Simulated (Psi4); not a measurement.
# CH3F3Si (methyltrifluorosilane) at BHLYP/6-31G(d) (spherical functions)

Aim: the energy change on altering one bond length of CH3F3Si (methyltrifluorosilane) at BHLYP/6-31G* (spherical functions), from 2 runs. 

The results are computed with Psi4 1.11.

1 further run of the same task is left out (set aside as unsound or not needed).

## 1. The molecule

CH3F3Si: 8 atoms, total charge 0, spin state singlet. As SMILES, `C[Si](F)(F)F`. The shape is that of a PBE0-D4/def2-TZVP optimisation.

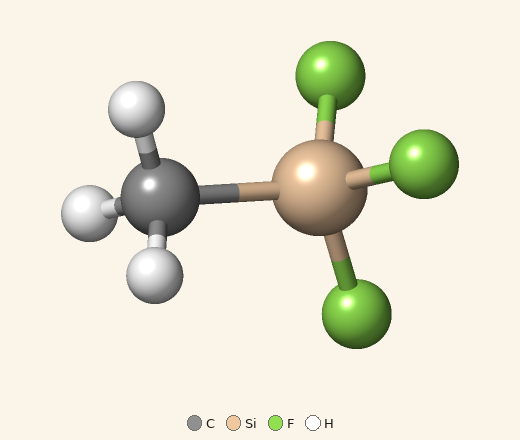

The structure, seen from a chosen angle (carbon grey, silicon light orange, fluorine green, hydrogen white).

## 2. A single-point energy at BHLYP/6-31G(d) (spherical functions)

Contents of calc.in:

```
memory 1.6 GB

molecule {
  0 1
  C
  Si 1 r2
  F 2 r3 1 a3
  F 2 r4 3 a4 1 d4
  F 2 r5 3 a5 4 d5
  H 1 r6 2 a6 5 d6
  H 1 r7 6 a7 2 d7
  H 1 r8 7 a8 6 d8

  r2 = 1.827746
  r3 = 1.578835
  a3 = 111.75967
  r4 = 1.578877
  a4 = 107.09199
  d4 = -122.69471
  r5 = 1.578799
  a5 = 107.09501
  d5 = -114.60457
  r6 = 1.091836
  a6 = 110.50576
  d6 = 179.89983
  r7 = 1.091818
  a7 = 108.41558
  d7 = -121.23316
  r8 = 1.091775
  a8 = 108.42554
  d8 = 117.51919
  units angstrom
  symmetry c1
}

set globals {
  basis 6-31G*
  reference rks
  puream true
  e_convergence 1e-09
  d_convergence 1e-08
  scf_type pk
  dft_radial_points 99
  dft_spherical_points 590
}

result, w = energy('bhhlyp', return_wfn=True)
```

Started as:

```sh
$ psi4 -n 1 calc.in calc.out
```

calc.out:

```text
[...]
  Running in c1 symmetry.
[...]
  Nuclear repulsion =  263.834405168248566
[...]
  Multiplicity = 1
[...]
  Nalpha       = 25
  Nbeta        = 25
[...]
    Number of basis functions: 80
[...]
   @RKS iter   1:  -628.81983727019895   -6.56582e-01   8.29574e-03 ADIIS/DIIS
[...]
   @RKS iter   9:  -628.99269056871208   -1.39835e-11   8.09089e-09 DIIS
[...]
    Orbital Energies [Eh]
    ---------------------
    Doubly Occupied:
       1A    -67.254406     2A    -25.319405     3A    -25.319386
       4A    -25.319367     5A    -10.594772     6A     -5.707765
       7A     -3.973245     8A     -3.973245     9A     -3.969804
      10A     -1.380242    11A     -1.351489    12A     -1.351464
      13A     -0.835413    14A     -0.670223    15A     -0.601182
      16A     -0.601171    17A     -0.573918    18A     -0.546805
      19A     -0.546799    20A     -0.526692    21A     -0.526680
      22A     -0.504556    23A     -0.491067    24A     -0.491039
      25A     -0.431071
[...]
  @RKS Final Energy:  -628.99269056871208
   => Energetics <=
    Nuclear Repulsion Energy =            263.8344051682485656
    One-Electron Energy =               -1398.0430037703295056
    Two-Electron Energy =                 535.7048213392100706
    DFT Exchange-Correlation Energy =     -30.4889133058412085
    Empirical Dispersion Energy =           0.0000000000000000
    VV10 Nonlocal Energy =                  0.0000000000000000
    Total Energy =                       -628.9926905687120779
[...]
 Multipole Moments:
 ------------------------------------------------------------------------------------
     Multipole            Electronic (a.u.)      Nuclear  (a.u.)        Total (a.u.)
 ------------------------------------------------------------------------------------
 L = 1.  Multiply by 2.5417464519 to convert [e a0] to [Debye]
 Dipole X            :          0.0000275           -0.0002503           -0.0002228
 Dipole Y            :          0.0001866           -0.0002747           -0.0000881
 Dipole Z            :          6.9256566           -7.8720238           -0.9463672
 Magnitude           :                                                    0.9463673
[...]
```

Run time: 9.9 s. Hardware: 1 thread of Intel Xeon Platinum 8488C (Sapphire Rapids), shared host; peak memory 1.1 GiB.

## 3. The distorted shape: energy and forces at BHLYP/6-31G(d) (spherical functions)

Contents of calc.inp:

```
memory 1600 mb

molecule {
  0 1
  C
  Si 1 1.827746
  F 2 2.8419 1 111.75966
  F 2 1.578877 1 111.75029 3 119.99737
  F 2 1.578799 4 107.09675 1 -122.69605
  H 1 1.091836 2 110.50576 5 179.89983
  H 1 1.091818 6 108.41558 2 -121.23316
  H 1 1.091775 7 108.42554 6 117.51919
  symmetry c1
}

set {
  basis 6-31G*
  puream true
  e_convergence 1e-09
  d_convergence 1e-08
  scf_type pk
  dft_radial_points 99
  dft_spherical_points 590
}

e_tot, wfn = gradient("bhhlyp", return_wfn=True)
oeprop(wfn, "QUADRUPOLE", "MAYER_INDICES", "WIBERG_LOWDIN_INDICES", title="BHHLYP")
```

Started as:

```sh
$ psi4 calc.inp calc.out -n 1
```

calc.out (excerpt; [...] marks lines left out):

```text
[...]
  Running in c1 symmetry.
[...]
  Nuclear repulsion =  231.088415320342364
[...]
  Multiplicity = 1
[...]
  Nalpha       = 25
  Nbeta        = 25
[...]
    Number of basis functions: 80
[...]
   @RKS iter   1:  -628.48424469148461   -7.98560e-01   9.99310e-03 DIIS/ADIIS
[...]
   @RKS iter  14:  -628.77137628629930    1.13687e-13   3.28920e-09 DIIS
[...]
    Orbital Energies [Eh]
    ---------------------
    Doubly Occupied:
       1A    -67.331479     2A    -25.372654     3A    -25.372621
       4A    -25.167766     5A    -10.645729     6A     -5.781183
       7A     -4.046497     8A     -4.045682     9A     -4.042559
      10A     -1.419906    11A     -1.400141    12A     -1.131594
      13A     -0.880380    14A     -0.702649    15A     -0.639643
      16A     -0.609579    17A     -0.605617    18A     -0.577009
      19A     -0.564716    20A     -0.541673    21A     -0.533055
      22A     -0.496127    23A     -0.347221    24A     -0.347145
      25A     -0.331983
[...]
  @RKS Final Energy:  -628.77137628629930
   => Energetics <=
    Nuclear Repulsion Energy =            231.0884153203423637
    One-Electron Energy =               -1332.0295537092688392
    Two-Electron Energy =                 502.5615653634355908
    DFT Exchange-Correlation Energy =     -30.3918032608085085
    Empirical Dispersion Energy =           0.0000000000000000
    VV10 Nonlocal Energy =                  0.0000000000000000
    Total Energy =                       -628.7713762862993008
[...]
  -Total Gradient:
     Atom            X                  Y                   Z
    ------   -----------------  -----------------  -----------------
       1       -0.000006245931     0.015730754336     0.010818013061
       2       -0.000062818196     0.028360410753    -0.024261244971
       3        0.000000712136    -0.065946284273     0.026779629411
       4        0.004606801472     0.012194878763    -0.001910774263
       5       -0.004555190824     0.012173757917    -0.001928269066
       6        0.003586482839    -0.001521911550    -0.001574431653
       7       -0.003570754029    -0.001538480030    -0.001544376548
       8        0.000001022628     0.000550740216    -0.006402885680
[...]
 Multipole Moments:
 ------------------------------------------------------------------------------------
     Multipole            Electronic (a.u.)      Nuclear  (a.u.)        Total (a.u.)
[...]
```

Run time: 17 s. Hardware: 1 thread of Intel Xeon Platinum 8488C (Sapphire Rapids), shared host; peak memory 1.1 GiB.

## 4. Results

Level: BHLYP/6-31G* (spherical functions).

```
                                                          quantity          value
                                         first shape: total energy  -628.99269 Eh
                                        first shape: dipole moment         2.41 D
                                          first shape: HOMO energy      -11.73 eV
                                          first shape: LUMO energy        2.52 eV
                                        first shape: HOMO–LUMO gap       14.25 eV
                                     distorted shape: total energy  -628.77138 Eh
                                    distorted shape: dipole moment         6.60 D
                                      distorted shape: HOMO energy       -9.03 eV
                                      distorted shape: LUMO energy       -2.73 eV
                                    distorted shape: HOMO–LUMO gap        6.31 eV
                         distorted shape: largest force on an atom     3.660 eV/Å
energy change with the Si2–F3 bond stretched from 1.579 to 2.842 Å       6.022 eV
```

In words: With the Si2–F3 bond stretched from 1.579 to 2.842 Å the energy rises by 6.02 eV (139 kcal/mol). The first shape isn't relaxed at this level, so the change isn't measured from a minimum. A restricted reference can't describe the breaking bond well at this length.
